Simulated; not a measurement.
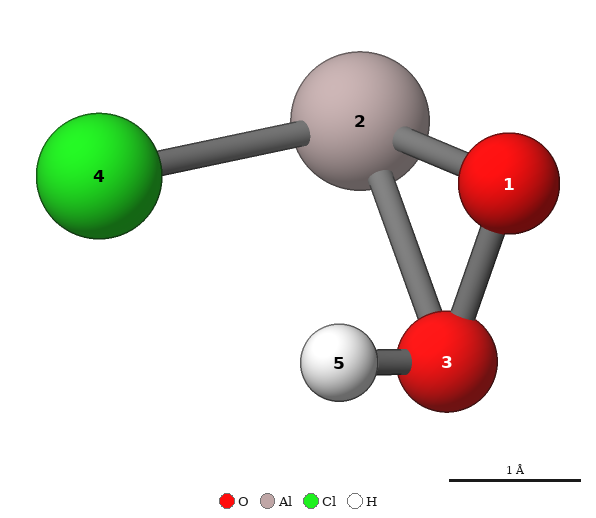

Numbered structure. Charge −1, singlet. The geometry was computed by an optimisation with PBE0-D4/def2-TZVPD. No frequency run is at hand to confirm it as a minimum.

Estimate the angles Al2–O1–O3, O1–Al2–O3, O1–Al2–Cl4, O3–Al2–Cl4, O1–O3–Al2, O1–O3–H5, Al2–O3–H5.

```
     angle  degrees
 Al2–O1–O3     85.0
 O1–Al2–O3     40.6
O1–Al2–Cl4     94.7
O3–Al2–Cl4     81.0
 O1–O3–Al2     54.4
  O1–O3–H5    100.9
 Al2–O3–H5     91.1
```

The PBE0-D4/def2-TZVPD run behind this (5 atoms in its input) needed 37 s (wall time) on 2 threads of Arm Neoverse V2. The host was shared with other jobs. The program was a development build.
